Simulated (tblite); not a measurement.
## Geometry relaxation of C$_{2}$H$_{10}$OS$_{2}$Si$_{2}$ (part 1 of 2)

C$_{2}$H$_{10}$OS$_{2}$Si$_{2}$, computed with GFN2-xTB geometry optimisation, gas phase (tblite 0.8.0).

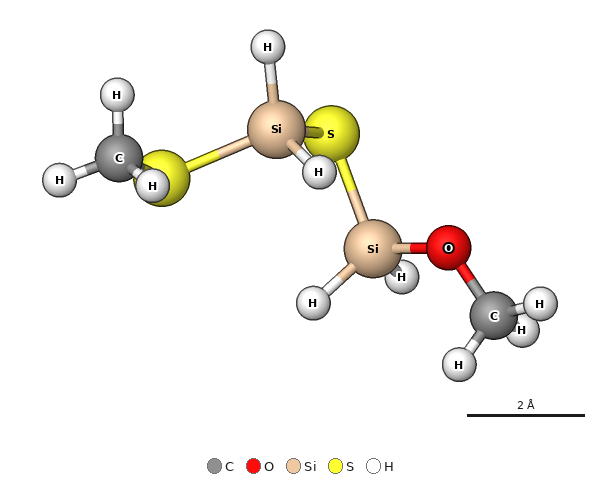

**Figure 1.** The structure as given in the input (ball-and-stick view, seen at a tilt).

The input
```
{"job": {"xc": "GFN2-xTB", "basis": "xTB", "kind": "relax"}, "charge": 0, "multiplicity": 1}
C     -3.432700    -0.138300    -0.726600
O     -2.403100    -0.040600     0.221100
Si    -1.360800    -1.343200     0.400200
S     -0.178100    -1.010800     2.112400
Si     1.052300     0.464200     1.241700
S      2.661900    -0.498000     0.197400
C      3.725800     0.887000    -0.282200
H     -4.125400    -0.947700    -0.481700
H     -3.037600    -0.263900    -1.737800
H     -4.011600     0.799800    -0.696400
H     -2.182000    -2.567000     0.590300
H     -0.557700    -1.492400    -0.827200
H      1.647800     1.297900     2.316000
H      0.335800     1.353500     0.290200
H      4.080100     1.431000     0.605500
H      3.184800     1.577400    -0.920400
H      4.593400     0.503200    -0.819400
```

The first line tells a small driver script what to run in tblite; the rest is the geometry in Å.

Machine: 1 CPU thread, shared host.

Launched with:
```bash
OMP_NUM_THREADS=1 python <driver script> task.json out
```

Output
```
step      E/eV     max force
  0    -639.80855    1.682
  1    -639.90156    0.669
  2    -639.92872    0.443
  3    -639.93747    0.429
  4    -639.95073    0.304
  5    -639.95735    0.270
  6    -639.96332    0.180
  7    -639.96764    0.204
  8    -639.97245    0.176
  9    -639.97689    0.218
 10    -639.98239    0.249
 11    -639.98932    0.238
 12    -639.99734    0.239
 13    -640.00431    0.177
 14    -640.00852    0.131
 15    -640.01098    0.128
 16    -640.01340    0.144
 17    -640.01572    0.128
 18    -640.01729    0.082
 19    -640.01826    0.069
 20    -640.01903    0.093
 21    -640.01977    0.083
 22    -640.02035    0.054
 23    -640.02072    0.052
 24    -640.02098    0.048
 25    -640.02124    0.049
 26    -640.02149    0.033
 27    -640.02149    0.033
 28    -640.02160    0.033
 29    -640.02179    0.032
 30    -640.02187    0.031
 31    -640.02211    0.027
 32    -640.02227    0.032
 33    -640.02244    0.034
 34    -640.02259    0.032
 35    -640.02279    0.031
 36    -640.02301    0.045
 37    -640.02329    0.055
 38    -640.02364    0.054
 39    -640.02411    0.063
 40    -640.02466    0.062
 41    -640.02524    0.078
 42    -640.02584    0.089
 43    -640.02655    0.089
 44    -640.02745    0.083
 45    -640.02851    0.078
 46    -640.02946    0.066
 47    -640.03020    0.063
 48    -640.03101    0.057
 49    -640.03199    0.074
 50    -640.03289    0.066
 51    -640.03364    0.065
 52    -640.03430    0.077
 53    -640.03490    0.085
 54    -640.03580    0.085
 55    -640.03673    0.084
 56    -640.03718    0.061
 57    -640.03749    0.052
 58    -640.03786    0.040
 59    -640.03811    0.035
 60    -640.03831    0.032
 61    -640.03854    0.039
 62    -640.03886    0.042
 63    -640.03925    0.040
 64    -640.03959    0.043
 65    -640.03978    0.040
 66    -640.03997    0.050
 67    -640.04018    0.041
 68    -640.04091    0.043
 69    -640.04123    0.039
 70    -640.04169    0.046
 71    -640.04201    0.037
 72    -640.04239    0.047
 73    -640.04273    0.056
 74    -640.04313    0.052
 75    -640.04359    0.047
 76    -640.04411    0.057
 77    -640.04464    0.084
 78    -640.04516    0.097
 79    -640.04572    0.093
 80    -640.04643    0.065
 81    -640.04749    0.061
 82    -640.04833    0.064
 83    -640.04918    0.068
 84    -640.04995    0.059
 85    -640.05066    0.051
 86    -640.05092    0.089
 87    -640.05160    0.053
 88    -640.05196    0.042
 89    -640.05283    0.052
 90    -640.05323    0.044
 91    -640.05377    0.060
 92    -640.05408    0.049
 93    -640.05441    0.041
 94    -640.05484    0.039
 95    -640.05531    0.040
 96    -640.05568    0.054
 97    -640.05581    0.052
 98    -640.05622    0.047
 99    -640.05661    0.046
100    -640.05733    0.050
101    -640.05798    0.079
102    -640.05856    0.078
103    -640.05935    0.064
104    -640.05965    0.109
105    -640.06026    0.064
106    -640.06063    0.039
107    -640.06127    0.053
108    -640.06152    0.049
109    -640.06204    0.040
110    -640.06250    0.048
111    -640.06283    0.043
112    -640.06307    0.047
113    -640.06326    0.034
114    -640.06345    0.029
115    -640.06368    0.029
116    -640.06389    0.045
117    -640.06411    0.040
118    -640.06425    0.030
119    -640.06436    0.029
120    -640.06450    0.030
121    -640.06472    0.054
122    -640.06499    0.058
123    -640.06527    0.037
124    -640.06552    0.034
125    -640.06580    0.040
126    -640.06615    0.059
127    -640.06654    0.059
128    -640.06686    0.038
129    -640.06711    0.034
130    -640.06739    0.035
131    -640.06775    0.058
132    -640.06818    0.059
133    -640.06859    0.044
134    -640.06890    0.042
135    -640.06921    0.049
136    -640.06956    0.050
137    -640.07004    0.041
138    -640.07032    0.040
139    -640.07058    0.035
140    -640.07089    0.040
141    -640.07121    0.036
142    -640.07143    0.045
143    -640.07160    0.032
144    -640.07176    0.028
145    -640.07197    0.031
146    -640.07219    0.044
147    -640.07249    0.049
148    -640.07274    0.037
149    -640.07296    0.034
150    -640.07320    0.039
151    -640.07359    0.063
152    -640.07420    0.085
153    -640.07484    0.078
154    -640.07514    0.078
155    -640.07568    0.047
156    -640.07597    0.038
157    -640.07637    0.048
158    -640.07667    0.036
159    -640.07695    0.042
160    -640.07716    0.037
161    -640.07739    0.035
162    -640.07759    0.033
163    -640.07779    0.026
164    -640.07796    0.026
165    -640.07809    0.025
166    -640.07818    0.020
167    -640.07825    0.018
168    -640.07834    0.022
169    -640.07845    0.025
170    -640.07861    0.027
171    -640.07878    0.031
172    -640.07895    0.030
173    -640.07911    0.029
174    -640.07926    0.027
175    -640.07942    0.033
176    -640.07958    0.033
177    -640.07972    0.030
178    -640.07984    0.027
179    -640.07994    0.026
180    -640.08005    0.026
181    -640.08018    0.026
182    -640.08034    0.028
183    -640.08049    0.031
184    -640.08061    0.032
185    -640.08072    0.030
186    -640.08084    0.028
187    -640.08098    0.039
188    -640.08113    0.035
189    -640.08124    0.021
190    -640.08131    0.021
191    -640.08137    0.023
192    -640.08142    0.017
193    -640.08149    0.017
194    -640.08153    0.020
195    -640.08162    0.022
196    -640.08169    0.026
197    -640.08177    0.023
198    -640.08182    0.017
199    -640.08186    0.017
200    -640.08192    0.020
201    -640.08198    0.022
202    -640.08205    0.021
203    -640.08213    0.019
204    -640.08223    0.021
205    -640.08231    0.025
206    -640.08237    0.025
207    -640.08243    0.017
208    -640.08251    0.019
209    -640.08260    0.022
210    -640.08271    0.026
211    -640.08282    0.027
212    -640.08294    0.028
213    -640.08308    0.025
214    -640.08327    0.026
215    -640.08341    0.031
216    -640.08353    0.024
217    -640.08361    0.028
218    -640.08370    0.032
219    -640.08378    0.025
220    -640.08384    0.020
221    -640.08389    0.015
222    -640.08394    0.016
223    -640.08397    0.014
224    -640.08398    0.010
225    -640.08399    0.007
226    -640.08400    0.010
227    -640.08401    0.009
228    -640.08402    0.009
229    -640.08403    0.006
230    -640.08403    0.006
231    -640.08404    0.006
232    -640.08405    0.008
233    -640.08405    0.008
234    -640.08406    0.005
235    -640.08406    0.005
236    -640.08407    0.005
237    -640.08408    0.009
238    -640.08408    0.011
239    -640.08409    0.010
240    -640.08410    0.006
241    -640.08411    0.006
242    -640.08412    0.009
243    -640.08413    0.012
244    -640.08415    0.014
245    -640.08416    0.009
246    -640.08417    0.008
247    -640.08418    0.009
248    -640.08419    0.009
249    -640.08420    0.010
250    -640.08421    0.008
251    -640.08421    0.008
252    -640.08422    0.007
253    -640.08422    0.010
254    -640.08423    0.008
255    -640.08424    0.007
256    -640.08424    0.008
257    -640.08425    0.009
258    -640.08426    0.011
259    -640.08427    0.009
260    -640.08428    0.007
261    -640.08429    0.008
262    -640.08430    0.012
263    -640.08431    0.015
264    -640.08433    0.011
265    -640.08434    0.007
266    -640.08434    0.007
267    -640.08435    0.009
268    -640.08436    0.010
269    -640.08436    0.006
270    -640.08436    0.004
271    -640.08437    0.004
```

Trajectory as extended XYZ (Å, eV, eV/Å), 12 frames, from step=0 to step=271
```
17
Properties=species:S:1:pos:R:3:forces:R:3 step=0 energy=-639.80855
C    -3.4327   -0.1383   -0.7266   -0.3580   0.6560   0.1330
O    -2.4031   -0.0406    0.2211    0.8010  -1.2230  -0.0270
Si   -1.3608   -1.3432    0.4002   -1.4590   0.2390  -0.8020
S    -0.1781   -1.0108    2.1124   -0.1310  -0.1180   0.3360
Si    1.0523    0.4642    1.2417    0.6400   1.1770  -0.1750
S     2.6619   -0.4980    0.1974   -0.0400  -0.2160  -0.0220
C     3.7258    0.8870   -0.2822    0.3360   0.5720   0.2790
H    -4.1254   -0.9477   -0.4817    0.2020  -0.0840  -0.0940
H    -3.0376   -0.2639   -1.7378   -0.0180  -0.1310   0.1220
H    -4.0116    0.7998   -0.6964    0.2660  -0.1970   0.0260
H    -2.1820   -2.5670    0.5903    0.3980   0.3960   0.1110
H    -0.5577   -1.4924   -0.8272   -0.0810   0.0570   0.2700
H     1.6478    1.2979    2.3160   -0.2640  -0.3640  -0.2880
H     0.3358    1.3535    0.2902    0.2190  -0.3240   0.3140
H     4.0801    1.4310    0.6055   -0.1890  -0.2770  -0.2290
H     3.1848    1.5774   -0.9204   -0.0840  -0.0360  -0.0480
H     4.5934    0.5032   -0.8194   -0.2380  -0.1270   0.0940
17
Properties=species:S:1:pos:R:3:forces:R:3 step=24 energy=-640.02098
C    -3.4737   -0.0995   -0.7485   -0.0130  -0.0040  -0.0100
O    -2.4040   -0.2157    0.1425   -0.0070  -0.0050  -0.0190
Si   -1.3951   -1.4586    0.3467   -0.0110  -0.0230  -0.0150
S    -0.2596   -0.8541    2.0504    0.0220   0.0060   0.0420
Si    1.1146    0.5454    1.2246    0.0110   0.0280  -0.0020
S     2.6511   -0.5061    0.1709   -0.0060   0.0190  -0.0050
C     3.7056    0.9109   -0.2698    0.0080   0.0060  -0.0070
H    -4.2180   -0.8748   -0.5587   -0.0010  -0.0070   0.0100
H    -3.1327   -0.1926   -1.7817    0.0190   0.0060   0.0060
H    -3.9271    0.8805   -0.6012    0.0000   0.0050  -0.0040
H    -2.0408   -2.6943    0.7566   -0.0440  -0.0060  -0.0010
H    -0.5476   -1.6550   -0.8224    0.0130  -0.0100  -0.0040
H     1.6817    1.2367    2.3704    0.0150  -0.0090  -0.0080
H     0.4880    1.4671    0.2844   -0.0050   0.0040   0.0170
H     4.0358    1.4181    0.6306   -0.0030  -0.0150   0.0130
H     3.1557    1.5951   -0.9073   -0.0070  -0.0030  -0.0040
H     4.5590    0.5089   -0.8042    0.0100   0.0060  -0.0070
17
Properties=species:S:1:pos:R:3:forces:R:3 step=49 energy=-640.03199
C    -3.4285   -0.1066   -0.8009    0.0030  -0.0140  -0.0120
O    -2.3338   -0.1942    0.0616    0.0590   0.0250   0.0370
Si   -1.4339   -1.4928    0.3953    0.0550  -0.0110   0.0340
S    -0.2484   -0.8668    2.0666   -0.0300   0.0000  -0.0300
Si    1.1081    0.5534    1.2371    0.0170   0.0020  -0.0060
S     2.5348   -0.4232   -0.0271    0.0370   0.0250  -0.0370
C     3.6987    0.9544   -0.2994   -0.0160  -0.0110  -0.0030
H    -4.1502   -0.8941   -0.5845   -0.0500  -0.0330  -0.0050
H    -3.1047   -0.2055   -1.8373    0.0120   0.0010  -0.0580
H    -3.9012    0.8646   -0.6582    0.0260   0.0240   0.0160
H    -2.2291   -2.6149    0.8685    0.0100   0.0000   0.0530
H    -0.5611   -1.8836   -0.7039   -0.0240   0.0270  -0.0370
H     1.8190    1.1040    2.3772   -0.0040  -0.0030   0.0420
H     0.4289    1.5873    0.4690   -0.0140   0.0070  -0.0210
H     4.0217    1.3617    0.6535   -0.0380  -0.0190  -0.0080
H     3.2215    1.7214   -0.9010   -0.0120   0.0020   0.0300
H     4.5511    0.5468   -0.8332   -0.0330  -0.0230   0.0060
```

Cost: the GFN2-xTB geometry optimisation behind this (17 atoms in its input) took 2.7 s of wall time on one thread of Arm Neoverse V1. The machine was shared with other jobs, which can slow a run.
